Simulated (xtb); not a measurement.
# C3H3BrO (SMILES OC1C=C1Br): GFN2-xTB

What is the vertical singlet–triplet gap of C3H3BrO at GFN2-xTB? 

The results are computed with xtb 6.7.1.

9 further runs of the same task are left out: 9 set aside as unsound or not needed.

**1. The molecule**

C3H3BrO has 8 atoms, charge 0, and is taken as a singlet. As SMILES, `OC1C=C1Br`. Geometry: relaxed at GFN2-xTB. This is one conformer, not always the lowest.

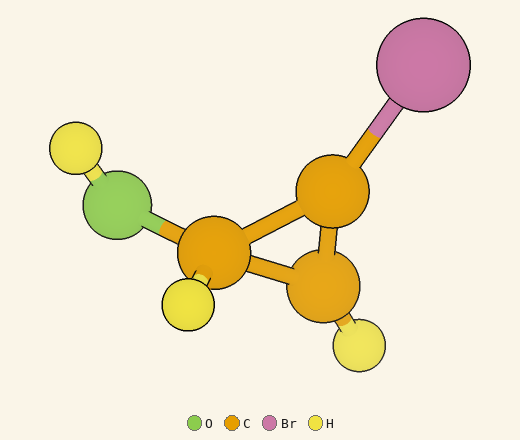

Viewed from a chosen angle; oxygen green, carbon amber, bromine pink, hydrogen yellow.

**2. Energy and forces at GFN2-xTB**

Contents of detailed.inp:

```
$chrg 0
$spin 0
$end
```

Contents of coord:

```
$coord angs
    -0.8010000     0.5331100     1.3058500  O
     0.2645900     0.2775500     0.4462600  C
     0.3951300    -1.1086100    -0.1196200  C
     0.0081800    -0.1818300    -0.9535400  C
    -0.5284900     0.2928600    -2.6575200  Br
    -1.0965700     1.4459500     1.2021800  H
     1.1537400     0.8660900     0.6731900  H
     0.6044200    -2.1251300     0.1032000  H
$end
```

Command:

```sh
xtb coord --grad -I detailed.inp > xtb.out 2> xtb.err
```

What it wrote:

```text
* xtb version 6.7.1
[...]
          :  # basis functions                  29          :
[...]
          :  # electrons                        28          :
[...]
          :  Hamiltonian                  GFN2-xTB          :
[...]
          :  net charge                          0          :
          :  unpaired electrons                  0          :
[...]
   *** convergence criteria satisfied after 14 iterations ***
[...]
         ::                     SUMMARY                     ::
         :::::::::::::::::::::::::::::::::::::::::::::::::::::
         :: total energy             -15.991523081363 Eh    ::
         :: gradient norm              0.000859776922 Eh/a0 ::
         :: HOMO-LUMO gap              4.335888497260 eV    ::
         ::.................................................::
         :: SCC energy               -16.153806468459 Eh    ::
         :: -> isotropic ES            0.026507325986 Eh    ::
         :: -> anisotropic ES          0.001078927639 Eh    ::
         :: -> anisotropic XC          0.002674765154 Eh    ::
         :: -> dispersion             -0.004676773769 Eh    ::
         :: repulsion energy           0.162283387096 Eh    ::
         :: add. restraining           0.000000000000 Eh    ::
         :: total charge              -0.000000000000 e     ::
         :::::::::::::::::::::::::::::::::::::::::::::::::::::
[...]
        14        2.0000           -0.4105044             -11.1704 (HOMO)
        15                         -0.2511634              -6.8345 (LUMO)
[...]
     #   Z          covCN         q      C6AA      α(0)
     1   8 O        1.656    -0.433    21.492     6.258
     2   6 C        3.732     0.122    18.670     6.168
     3   6 C        2.898    -0.050    29.249     8.867
     4   6 C        2.878     0.068    26.479     8.436
     5  35 Br       0.934    -0.110   187.979    22.106
     6   1 H        0.805     0.300     0.721     1.334
     7   1 H        0.925     0.018     2.761     2.599
     8   1 H        0.927     0.084     1.935     2.175
[...]
     #   Z sym  total        # sym  WBO       # sym  WBO       # sym  WBO
 ---------------------------------------------------------------------------
     1   8 O    1.992 --     2 C    1.001     6 H    0.890
     2   6 C    3.897 --     1 O    1.001     7 H    0.957     3 C    0.931
                             4 C    0.931
     3   6 C    3.944 --     4 C    1.875     8 H    0.961     2 C    0.931
                             5 Br   0.128
     4   6 C    3.908 --     3 C    1.875     5 Br   1.034     2 C    0.931
     5  35 Br   1.240 --     4 C    1.034     3 C    0.128
     6   1 H    0.910 --     1 O    0.890
     7   1 H    1.000 --     2 C    0.957
     8   1 H    0.993 --     3 C    0.961
 ---------------------------------------------------------------------------
[...]
molecular dipole:
                 x           y           z       tot (Debye)
 q only:        0.303       0.161       0.197
   full:        0.431       0.168       0.357       1.484
molecular quadrupole (traceless):
[...]
          | TOTAL ENERGY              -15.991523081363 Eh   |
          | GRADIENT NORM               0.000859776922 Eh/α |
          | HOMO-LUMO GAP               4.335888497260 eV   |
           -------------------------------------------------
[...]
```

Standard error:

```text
normal termination of xtb
```

It took 0.051 s on 1 thread of Intel Xeon Platinum 8259CL at 2.50GHz (Skylake/Cascade Lake), shared host.

**3. The triplet at the same level**

Contents of input.xyz:

```xyz
8

O     -0.80100000     0.53311000     1.30585000
C      0.26459000     0.27755000     0.44626000
C      0.39513000    -1.10861000    -0.11962000
C      0.00818000    -0.18183000    -0.95354000
Br    -0.52849000     0.29286000    -2.65752000
H     -1.09657000     1.44595000     1.20218000
H      1.15374000     0.86609000     0.67319000
H      0.60442000    -2.12513000     0.10320000
```

Command:

```sh
xtb input.xyz --grad -u 2 --parallel 1 > input.out 2> xtb.err
```

What it wrote, cut to the lines that bear on the results:

```text
* xtb version 6.7.1
[...]
          :  # basis functions                  29          :
[...]
          :  # electrons                        28          :
[...]
          :  Hamiltonian                  GFN2-xTB          :
[...]
          :  net charge                          0          :
          :  unpaired electrons                  2          :
[...]
   *** convergence criteria satisfied after 17 iterations ***
[...]
         ::                     SUMMARY                     ::
         :::::::::::::::::::::::::::::::::::::::::::::::::::::
         :: total energy             -15.819117673776 Eh    ::
         :: gradient norm              0.258663685601 Eh/a0 ::
         :: HOMO-LUMO gap              0.273054224065 eV    ::
         ::.................................................::
         :: SCC energy               -15.981401060872 Eh    ::
         :: -> isotropic ES            0.023377461742 Eh    ::
         :: -> anisotropic ES          0.001563793286 Eh    ::
         :: -> anisotropic XC          0.001547344840 Eh    ::
         :: -> dispersion             -0.004676893924 Eh    ::
         :: repulsion energy           0.162283387096 Eh    ::
         :: add. restraining           0.000000000000 Eh    ::
         :: total charge               0.000000000000 e     ::
         :::::::::::::::::::::::::::::::::::::::::::::::::::::
[...]
        15        0.9949           -0.2260714              -6.1517 (HOMO)
        16        0.0051           -0.2160369              -5.8787 (LUMO)
[...]
molecular dipole:
                 x           y           z       tot (Debye)
 q only:        0.253       0.446       0.142
   full:        0.332       0.549       0.269       1.768
molecular quadrupole (traceless):
[...]
          | TOTAL ENERGY              -15.819117673776 Eh   |
          | GRADIENT NORM               0.258663685601 Eh/α |
          | HOMO-LUMO GAP               0.273054224065 eV   |
           -------------------------------------------------
[...]
```

Standard error:

```text
normal termination of xtb
```

Run time: 0.047 s. Hardware: 1 thread of Intel Xeon Platinum 8259CL at 2.50GHz (Skylake/Cascade Lake), shared host.

**4. Summary of results**

Level: GFN2-xTB.

| quantity | value |
| --- | --- |
| singlet: total energy | -15.99152 Eh |
| singlet: dipole moment | 1.48 D |
| singlet: HOMO energy | -11.17 eV |
| singlet: LUMO energy | -6.83 eV |
| singlet: HOMO–LUMO gap | 4.34 eV |
| singlet: dispersion energy | -12.28 kJ/mol |
| singlet: largest force on an atom | 0.024 eV/Å |
| singlet: mean polarisability (D4 model) | 57.9 bohr³ |
| triplet: total energy | -15.81912 Eh |
| triplet: dipole moment | 1.77 D |
| triplet: HOMO energy (partly filled) | -6.15 eV |
| triplet: LUMO energy | -5.88 eV |
| triplet: dispersion energy | -12.28 kJ/mol |
| triplet: largest force on an atom | 9.530 eV/Å |
| triplet: mean polarisability (D4 model) | 58.0 bohr³ |
| vertical energy of the triplet above the singlet | 4.691 eV |

What this shows: The method runs without spin polarisation, so open shells lack the exchange term that lowers high spin: such gaps come out too high and can have the wrong sign. At this shape the triplet lies 4.69 eV (108 kcal/mol) above the singlet. Mulliken charges (triplet) run from -0.41 on O1 to +0.30 on H6.
